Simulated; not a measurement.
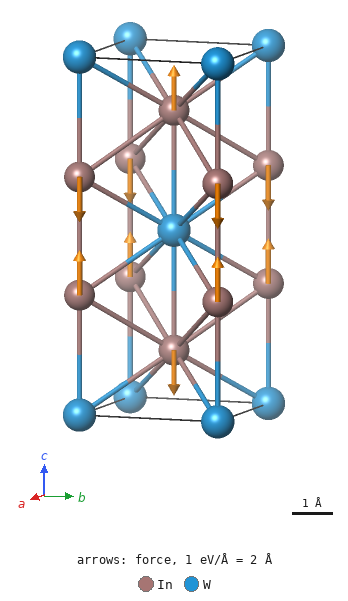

Starting geometry of crystalline In$_{2}$W (built on the MoSi2 (C11b)_139 type) (coarse preliminary run) with the computed forces as orange arrows. A ball-and-stick model of the conventional cell (2 times the calculation's cell), seen slightly off an axis. Lengths and directions refer to the drawn axes.

Case: MoSi2 (C11b) type (I4/mmm, No. 139).

Level of theory: DFT PBE, scalar-relativistic, plane waves, PAW. Set-up: plane-wave cutoff 420 eV; k-point mesh 6 × 6 × 6; occupations gaussian; smearing width 0.1 eV; no spin polarisation; cell and atoms relaxed; force threshold 0.04 eV/Å; at most 70 steps.

What follows when this structure is relaxed?

Answer. It isn't relaxed: the largest force vector, on In atoms, is 0.58 eV/Å. The atoms end up moving mostly along the starting forces (cosine between the two patterns 1.00). The largest moves relative to the cell, 0.084 Å, are those of In atoms. W stays in place. The volume changes by −3.2 %, with a = b 3.701 → 3.518 Å (−4.9 %), c 9.078 → 9.720 Å (+7.1 %). Near-neighbour distances that change, for instance: In–W 3.041 → 3.341 Å, In–W 3.015 → 2.915 Å, In–In 3.038 → 3.083 Å, In–In 2.996 → 3.039 Å. The space group stays I4/mmm (No. 139). After 3 accepted moves (4 points after the start) the energy has fallen by 61.2 meV per atom. Largest force component: 0.58 eV/Å at the start, 0.012 eV/Å at the end. Pressure: −3.66 GPa at the start and 0.18 GPa at the end. The SCF was repeated once at an unchanged geometry on a basis and grid sized afresh for the cell, which shifted the energy by 0.2 meV per atom at most.

Timing: the PBE cell relaxation behind this (3 atoms in its input) needed 13 s of wall time on one thread of Arm Neoverse V2, with a peak memory of 0.35 GiB. Launch command: `dft run input.yaml --threads 1 --pin off --max-ram 2560MiB --backend cpu --events-out ev --progress --plain --runs-dir out`. The host was shared, so the time is rough. The program was a development build.
